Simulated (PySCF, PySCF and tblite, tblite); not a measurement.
# C₄H₁₁Se+: a path driven as pyramidal inversion, and NMR exchange

How fast is pyramidal inversion in C₄H₁₁Se+ (`CC[Se+](C)C`), and when do the exchanging lines merge?

Programs: PySCF 2.14.0 with density-fitted response routines of our own, and tblite 0.8.0. All values are computed, except where a source is named. Atoms count from 0 throughout.

### Step 1. The starting structure

16 atoms, charge 1, multiplicity 1; geometry from: force field or distance geometry start.

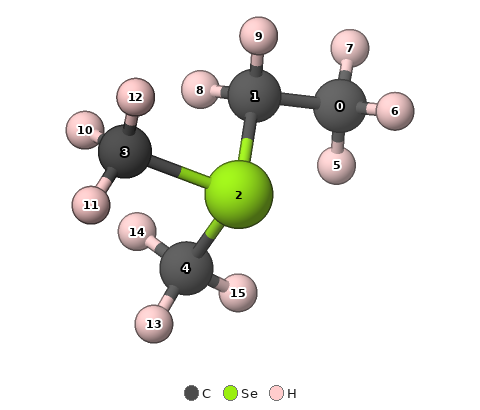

The starting geometry (carbon dark grey, selenium green, hydrogen pink), atoms numbered.

### Step 2. GFN2-xTB relaxation, start minimum

Job settings and geometry (Å):

```
{"job": {"xc": "GFN2-xTB", "basis": "xTB", "kind": "relax"}, "charge": 1, "multiplicity": 1}
C      2.060800    -0.885100     0.196900
C      1.091800     0.251800    -0.166300
Se    -0.444700     0.222400     1.043000
C     -1.309200     1.723400     0.103300
C     -1.421400    -1.108400    -0.006000
H      1.548600    -1.864900     0.056900
H      2.384100    -0.781300     1.249400
H      2.949500    -0.833500    -0.458900
H      0.787900     0.146700    -1.216000
H      1.618500     1.216800    -0.031700
H     -1.266300     1.580600    -0.990500
H     -2.374000     1.778700     0.428400
H     -0.796800     2.660500     0.393700
H     -2.478100    -1.122400     0.304000
H     -1.377500    -0.869500    -1.096000
H     -0.980800    -2.106700     0.178600
```

Run with:

```console
> OMP_NUM_THREADS=1 python ens_run.py task.json out
```

This one command runs the whole study; its stages follow in the order run.

Standard output:

```text
step      E/eV     max force
  0    -459.67004    1.651
  1    -459.77720    1.191
  2    -459.83512    0.379
  3    -459.84029    0.212
  4    -459.84668    0.192
  5    -459.84972    0.189
  6    -459.85557    0.209
  7    -459.85963    0.172
  8    -459.86414    0.160
  9    -459.86808    0.160
 10    -459.87186    0.194
 11    -459.87471    0.184
 12    -459.87666    0.118
 13    -459.87802    0.097
 14    -459.87913    0.091
 15    -459.88010    0.099
 16    -459.88073    0.059
 17    -459.88101    0.033
 18    -459.88116    0.029
 19    -459.88128    0.035
 20    -459.88140    0.043
 21    -459.88150    0.039
 22    -459.88158    0.024
 23    -459.88165    0.034
 24    -459.88175    0.035
 25    -459.88186    0.036
 26    -459.88196    0.034
 27    -459.88205    0.026
 28    -459.88214    0.028
 29    -459.88221    0.020
 30    -459.88226    0.022
 31    -459.88230    0.015
 32    -459.88234    0.018
 33    -459.88237    0.015
 34    -459.88240    0.016
 35    -459.88243    0.016
 36    -459.88247    0.019
 37    -459.88251    0.024
 38    -459.88257    0.021
 39    -459.88264    0.024
 40    -459.88272    0.028
 41    -459.88281    0.029
 42    -459.88289    0.027
 43    -459.88294    0.024
 44    -459.88299    0.020
 45    -459.88305    0.020
 46    -459.88311    0.020
 47    -459.88315    0.013
 48    -459.88316    0.009
 49    -459.88317    0.009
 50    -459.88318    0.008
 51    -459.88319    0.008
 52    -459.88320    0.007
 53    -459.88321    0.009
 54    -459.88323    0.013
 55    -459.88327    0.016
 56    -459.88332    0.016
 57    -459.88336    0.015
 58    -459.88340    0.016
 59    -459.88344    0.016
 60    -459.88350    0.020
 61    -459.88360    0.026
 62    -459.88372    0.030
 63    -459.88381    0.027
 64    -459.88388    0.022
 65    -459.88392    0.017
 66    -459.88396    0.013
 67    -459.88399    0.011
 68    -459.88401    0.013
 69    -459.88402    0.011
 70    -459.88403    0.009
 71    -459.88404    0.008
 72    -459.88407    0.008
 73    -459.88409    0.012
 74    -459.88412    0.013
 75    -459.88415    0.013
 76    -459.88418    0.011
 77    -459.88421    0.016
 78    -459.88427    0.021
 79    -459.88434    0.026
 80    -459.88442    0.027
 81    -459.88449    0.022
 82    -459.88453    0.019
 83    -459.88457    0.013
 84    -459.88459    0.014
 85    -459.88460    0.011
 86    -459.88461    0.005
 87    -459.88461    0.004
 88    -459.88461    0.003
 89    -459.88462    0.005
 90    -459.88462    0.006
 91    -459.88462    0.008
 92    -459.88463    0.007
 93    -459.88464    0.006
 94    -459.88464    0.006
 95    -459.88465    0.006
 96    -459.88465    0.006
 97    -459.88466    0.006
 98    -459.88466    0.005
 99    -459.88467    0.007
100    -459.88467    0.006
101    -459.88468    0.006
102    -459.88468    0.005
103    -459.88468    0.003
```

It took 0.35 s on 1 thread of Intel Xeon 6975P-C, shared host.

Gain 0.215 eV; displacement 0.14 Å root mean square.

### Step 3. Relaxed scan, inversion

Job settings and geometry (Å):

```
{"job": {"xc": "GFN2-xTB", "basis": "xTB", "coordinate": [["t", [4, 1, 3, 2], 0.3333333333333333], ["t", [1, 3, 4, 2], 0.3333333333333333], ["t", [3, 4, 1, 2], 0.3333333333333333]], "kind": "drive"}, "charge": 1, "multiplicity": 1}
C      2.043217    -0.923398     0.152053
C      1.185725     0.290092    -0.150935
Se    -0.475790     0.285397     0.909157
C     -1.369652     1.778616     0.060684
C     -1.416801    -1.164204     0.035861
H      1.553063    -1.848043    -0.144541
H      2.290733    -0.977817     1.210567
H      2.974491    -0.847705    -0.404809
H      0.895765     0.333064    -1.203214
H      1.704936     1.212077     0.119956
H     -1.359665     1.652987    -1.020574
H     -2.394774     1.821404     0.425000
H     -0.855636     2.696976     0.339525
H     -2.460106    -1.131660     0.346027
H     -1.339928    -1.060027    -1.045179
H     -0.983177    -2.108815     0.359012
```

Standard output:

```text
point  coordinate     E/eV
  0     39.200     -459.75204
  1     29.000     -459.39574
  2     17.600     -458.90825
  3      3.900     -458.36026
  4    -17.500     -458.72932
  5    -29.100     -459.23917
  6    -38.700     -459.57159
  7    -46.800     -459.75843
```

Run time: 1.3 s. Hardware: 1 thread of Intel Xeon 6975P-C, shared host.

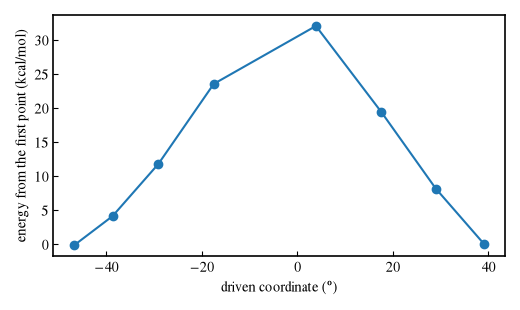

Energy along the scan.

### Step 4. Nudged elastic band, leg 1

Changed since step 3:

```diff
@@ -1,2 +1,2 @@
-{"job": {"xc": "GFN2-xTB", "basis": "xTB", "coordinate": [["t", [4, 1, 3, 2], 0.3333333333333333], ["t", [1, 3, 4, 2], 0.3333333333333333], ["t", [3, 4, 1, 2], 0.3333333333333333]], "kind": "drive"}, "charge": 1, "multiplicity": 1}
+{"job": {"xc": "GFN2-xTB", "basis": "xTB", "kind": "neb"}, "charge": 1, "multiplicity": 1}
 C      2.043217    -0.923398     0.152053
```

Standard output:

```text
image   E - E0 / eV
  0       0.0000
  1       0.0174
  2       0.0997
  3      16.7020
  4       0.4102
  5       0.0422
  6      -0.0000
```

Wall time 3.7 s (1 thread of Intel Xeon 6975P-C, shared host); peak memory 0.2 GiB.

The run did not converge, so its numbers are no properties of the molecule.

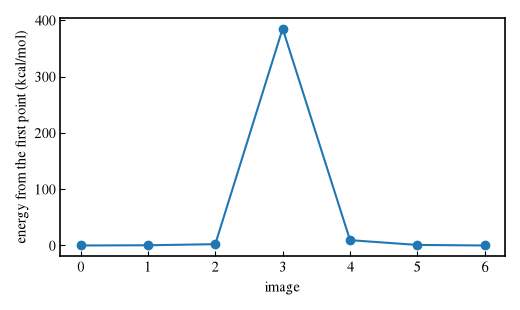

Energy along the band.

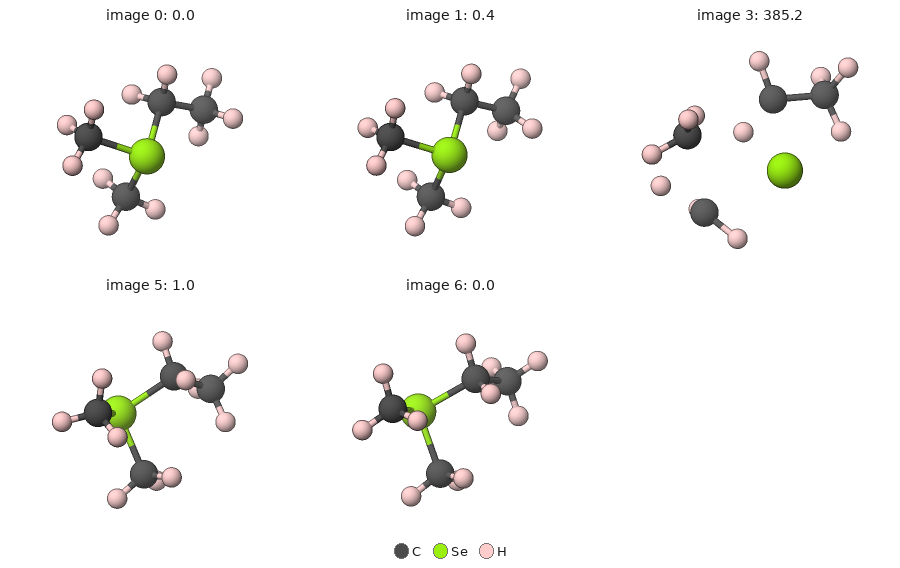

Images along the band, with energies in kcal/mol.

### Step 5. Saddle search, leg 1

Job settings and geometry (Å):

```
{"job": {"xc": "GFN2-xTB", "basis": "xTB", "kind": "saddle"}, "charge": 1, "multiplicity": 1}
C      2.078940    -0.942452     0.199891
C      1.504496     0.306494    -0.398974
Se    -0.494720     0.305692    -0.044219
C     -1.524033     1.969271     0.065551
C     -1.542543    -1.352048     0.008996
H      1.722726    -1.835559    -0.310310
H      1.859854    -1.017522     1.263485
H      3.161085    -0.905097     0.079577
H      1.680942     0.389308    -1.472210
H      1.802551     1.219864     0.117430
H     -1.863189     2.316770    -0.908892
H     -2.363308     1.737876     0.718271
H     -0.857662     2.691928     0.531763
H     -2.406718    -1.105712     0.623440
H     -1.845596    -1.692221    -0.980172
H     -0.912827    -2.086592     0.506373
```

Standard output:

```text
step      E/eV     max force
  0    -458.36026   1.7121
  1    -458.25882   0.2312
  2    -458.26207   0.1275
  3    -458.26191   0.0368
  4    -458.26100   0.2185
  5    -458.26220   0.0577
  6    -458.26315   0.0220
  7    -458.26376   0.0818
  8    -458.26359   0.0110
  9    -458.26408   0.0175
 10    -458.26464   0.0242
 11    -458.26507   0.0150
 12    -458.26563   0.0353
 13    -458.26538   0.0076
 14    -458.26567   0.0128
 15    -458.26601   0.0189
 16    -458.26639   0.0118
 17    -458.26691   0.0223
 18    -458.26737   0.0267
 19    -458.26789   0.0222
 20    -458.26857   0.0602
 21    -458.26823   0.0108
 22    -458.26863   0.0159
 23    -458.26898   0.0196
 24    -458.26937   0.0120
 25    -458.26991   0.0433
 26    -458.26962   0.0059
 27    -458.26993   0.0095
 28    -458.27026   0.0087
 29    -458.27076   0.0170
 30    -458.27117   0.0307
 31    -458.27165   0.0244
 32    -458.27224   0.0435
 33    -458.27289   0.0398
 34    -458.27407   0.0415
 35    -458.27478   0.0845
 36    -458.27472   0.0166
 37    -458.27556   0.0158
 38    -458.27643   0.0482
 39    -458.27600   0.0065
 40    -458.27669   0.0149
 41    -458.27736   0.0088
 42    -458.27827   0.0182
 43    -458.27913   0.0318
 44    -458.27991   0.0338
 45    -458.28077   0.0316
 46    -458.28180   0.0383
 47    -458.28263   0.0632
 48    -458.28374   0.0323
 49    -458.28424   0.1133
 50    -458.28431   0.0094
 51    -458.28494   0.0135
 52    -458.28539   0.0220
 53    -458.28585   0.0388
 54    -458.28644   0.0216
 55    -458.28690   0.0516
 56    -458.28672   0.0083
 57    -458.28704   0.0145
 58    -458.28735   0.0132
 59    -458.28766   0.0277
 60    -458.28773   0.0632
 61    -458.28784   0.0061
 62    -458.28798   0.0051
 63    -458.28809   0.0104
 64    -458.28823   0.0116
 65    -458.28836   0.0091
 66    -458.28849   0.0108
 67    -458.28854   0.0194
 68    -458.28857   0.0014
lowest wavenumbers (cm-1): -440.3 25.7 68.9 70.9 111.6 139.1
```

It took 6.4 s on 1 thread of Intel Xeon 6975P-C, shared host; peak memory 0.2 GiB.

Point group Cs; 1 imaginary mode, 440i cm⁻¹, carried by Se2, C3, C4, C1. It was not shown to link both ends.

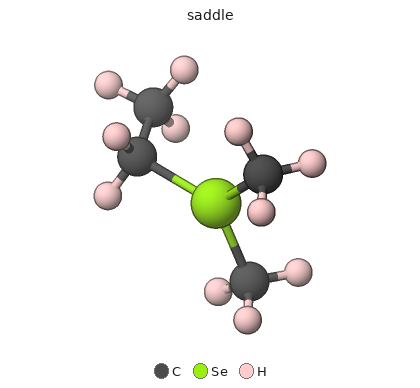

The saddle point.

(Continued in part 2 of 2.)
